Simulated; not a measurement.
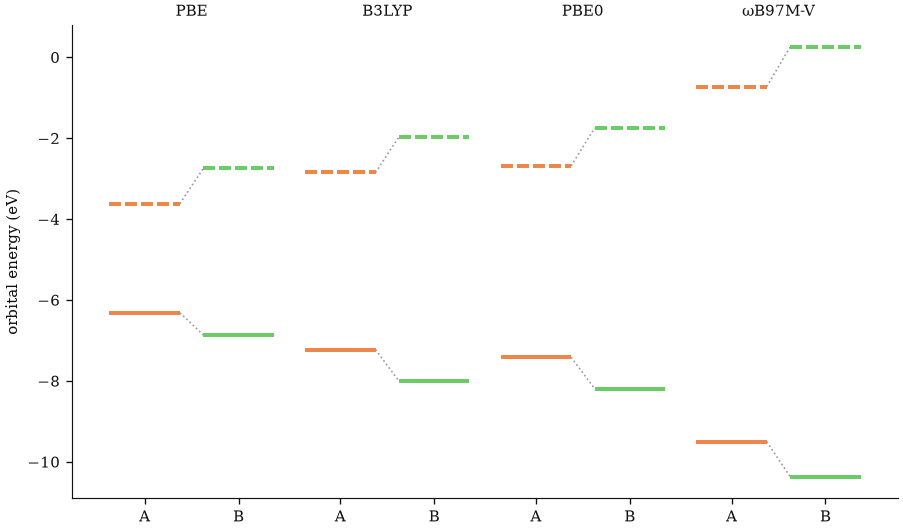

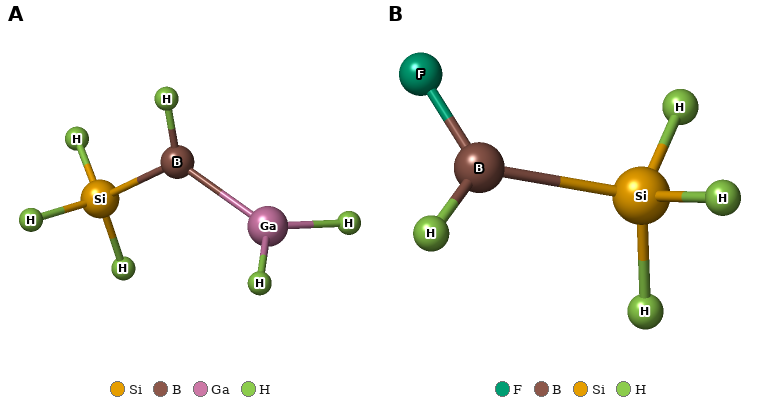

One change: A, GaBSiH₆ (SMILES [SiH3][BH][GaH2]), becomes B, BSiH₄F (SMILES FB[SiH3]). GaH₂ on B is replaced by F. HOMO (solid) and LUMO (dashed) computed in def2-TZVPP at PBE0-D4/def2-TZVP geometries, both minima by their frequencies, gas phase. Empty levels above zero depend strongly on the basis.

Q: What does the change do to HOMO and LUMO?

A: PBE: the HOMO falls by 0.55 eV, the LUMO rises by 0.88 eV, and the separation goes from 2.70 to 4.12 eV. B3LYP: the HOMO falls by 0.78 eV, the LUMO rises by 0.89 eV, and the separation goes from 4.38 to 6.04 eV. PBE0: the HOMO falls by 0.77 eV, the LUMO rises by 0.94 eV, and the separation goes from 4.73 to 6.44 eV. ωB97M-V: the HOMO falls by 0.87 eV, the LUMO rises by 0.98 eV, and the separation goes from 8.78 to 10.63 eV.

Q: Do the functionals agree on the effect?

A: They agree on the direction for both levels; the HOMO shift lies between −0.87 and −0.55 eV and the LUMO shift between 0.88 and 0.98 eV, while the separations themselves differ by up to 6.5 eV between functionals.
